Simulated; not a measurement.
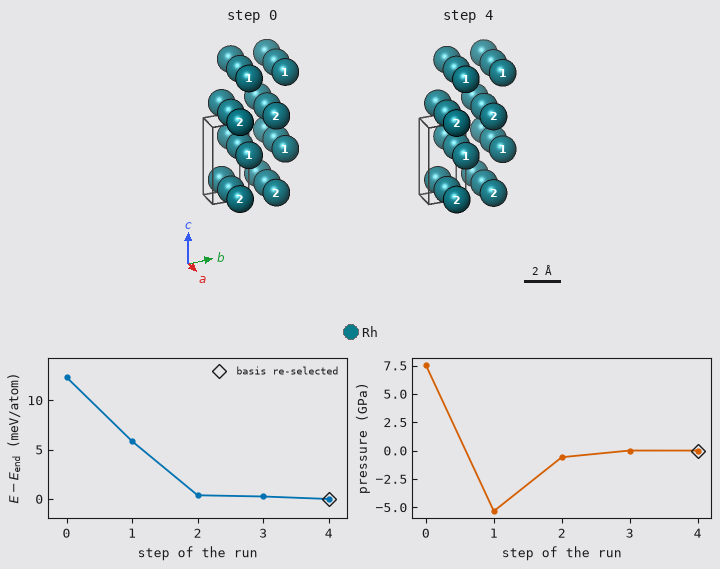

First and last geometry of a relaxation of solid Rh (built on the hcp type) (coarse preliminary run), with the history of the run. Style: spheres-only. Shown: the cell of the calculation, repeated 3 × 2 × 2 with one cell outlined, slightly off an axis.

All numbers below come from DFT PBE, scalar-relativistic, plane waves, PAW.

Input
```yaml
crystal:
  lattice:
    - [2.6868192162, 0.0, 0.0]
    - [-1.3434096081, 2.3268536966, 0.0]
    - [0.0, 0.0, 4.3884713865]
  atoms:
    - { symbol: Rh, position: [0.3333333333, 0.6666666667, 0.75] }
    - { symbol: Rh, position: [0.6666666667, 0.3333333333, 0.25] }
basis:
  ecutwfc: 420
  ecutrho_ratio: 4
kpoints:
  mp_grid: { grid: [8, 8, 4] }
hamiltonian:
  xc: pbe
scf:
  occupations: { method: gaussian, width: 0.05 }
output:
  forces: true
  stress: true
  eigenvalues: true
relax:
  f_tol: 0.03
  max_steps: 60
  cell: { stress_tol: 0.6 }
```

> Did the run converge, and what did it change?

It converged. No atom moves by more than 0.005 Å relative to the cell. The volume changes by +2.8 %, with a = b 2.687 → 2.730 Å (+1.6 %), c 4.388 → 4.369 Å (−0.5 %). Some distances before and after: Rh1–Rh1 2.687 → 2.730 Å, Rh1–Rh2 2.687 → 2.694 Å. The space group stays P6_3/mmc (No. 194). Over 3 accepted moves (4 points after the start) the energy falls by 12.3 meV per atom. All forces vanish by symmetry, so only the cell relaxes. Pressure: 7.55 GPa at the start and 0.01 GPa at the end. The SCF was repeated once at an unchanged geometry on a basis and grid sized afresh for the cell, which shifted the energy by 0.3 meV per atom at most.

```json
{"step": "0", "E − E(0), meV/atom": "0.00", "pressure, GPa": "7.55", "volume, Å³/atom": "13.718", "note": ""}
{"step": "1", "E − E(0), meV/atom": "-6.49", "pressure, GPa": "-5.34", "volume, Å³/atom": "14.420", "note": ""}
{"step": "2", "E − E(0), meV/atom": "-11.97", "pressure, GPa": "-0.58", "volume, Å³/atom": "14.135", "note": ""}
{"step": "3", "E − E(0), meV/atom": "-12.09", "pressure, GPa": "0.01", "volume, Å³/atom": "14.103", "note": ""}
{"step": "4", "E − E(0), meV/atom": "-12.34", "pressure, GPa": "0.01", "volume, Å³/atom": "14.103", "note": "same geometry, new basis"}
```

The PBE cell relaxation behind this (2 atoms in its input) took 2 s of wall time on 4 threads (processor not recorded). The program was a development build.
